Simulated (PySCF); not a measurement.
# C$_{4}$H$_{12}$N$_{2}$OSi: what the fields show

Input

```
{"job": {"kind": "nmr", "xc": "PBE0", "basis": "pcSseg-1"}, "charge": 0, "multiplicity": 1}
C      2.717790    -0.026175    -0.926554
C      1.520981    -0.872848    -0.567194
O      1.600299    -2.065680    -0.328068
N      0.306723    -0.252807    -0.516185
Si    -1.104061    -1.259283    -0.096129
N     -2.525761    -0.274063    -0.095348
C     -3.287793    -0.017481    -1.289487
C     -2.895430     0.534939     1.036816
H      2.600808     0.396360    -1.936650
H      2.827167     0.813623    -0.223038
H      3.618884    -0.648506    -0.895742
H      0.243135     0.737478    -0.720782
H     -0.909964    -1.797518     1.276665
H     -1.277379    -2.311296    -1.132339
H     -3.002342    -0.716026    -2.090391
H     -3.146186     1.012043    -1.677896
H     -4.371789    -0.147259    -1.107909
H     -3.968956     0.418304     1.279534
H     -2.322338     0.240404     1.929034
H     -2.717303     1.617202     0.869244
```

Run with:

```sh
OMP_NUM_THREADS=1 python probes_run.py task.json out
```

Geometry: PBE0-D3(BJ)/def2-SVP.

Theory: PBE0/pcSseg-1, SCF density, gas phase, non-relativistic (PySCF 2.14.0).

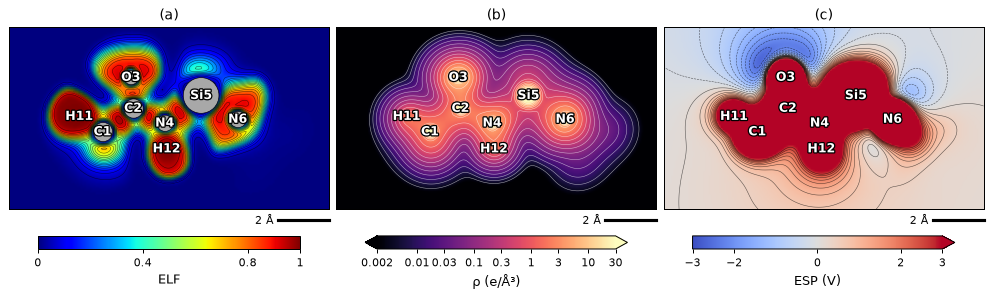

Figure 1. (a) electron localisation function; (b) electron density; (c) molecular electrostatic potential on the plane of atoms C2, N4 and H12. Grey discs cover the atomic cores in the ELF map.

### Describe what can be read from this map.

Atoms in the plane: C, O, N, Si and H.
C–O (1.22 Å): ρ is about 3.2 e/Å³ halfway; the ELF peaks at about 0.85 between the atoms: a short, multiple covalent bond.
C–N (1.36 Å): ρ is about 2.3 e/Å³ halfway; the ELF peaks at about 0.90 between the atoms (localised, covalent bonding).
C–C (1.51 Å): ρ is about 1.7 e/Å³ halfway; the ELF peaks at about 0.95 between the atoms (localised, covalent bonding).
Si–N (1.73 Å): ρ is about 1.1 e/Å³ halfway; the ELF peaks at about 0.90 between the atoms: a shared but strongly polarised pair.
N–H (1.01 Å): ρ at the midpoint is about 2.8 e/Å³; the ELF climbs to about 1 towards the hydrogen, as it does in any bond to H; an ordinary covalent bond to hydrogen.
The ELF also peaks beside N6 and O3, away from the bonds: lone-pair regions.
In this plane, outside the dense part of the molecule, the potential is most negative (−2.6 V) near O3.

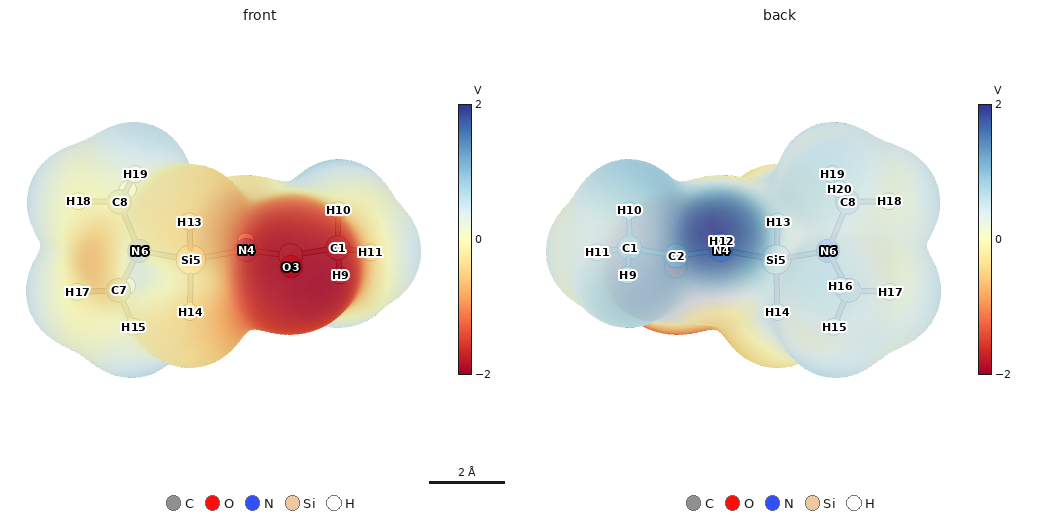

Figure 2. The molecular electrostatic potential painted on the density surface at 0.001 e/bohr³, seen from the front and from behind; red is negative and blue positive.

### Which sites attract a positive test charge, and which a negative one?

A positive charge is drawn to the negative regions and a negative charge to the positive ones. The most negative region (about −1.9 V, or −44 kcal/mol for a unit charge) lies over O3, the most positive (about +1.7 V, or +39 kcal/mol for a unit charge) over H12. O3 is a likely acceptor of a hydrogen bond.

### How polar is the molecule by this calculation?

Its dipole moment is 4.30 D.

Cost: the PBE0/pcSseg-1 NMR shielding run behind this (20 atoms in its input) took 80 s (wall time) on one thread of Arm Neoverse N1, with a peak memory of 0.95 GiB. The host was shared, so the time is rough.
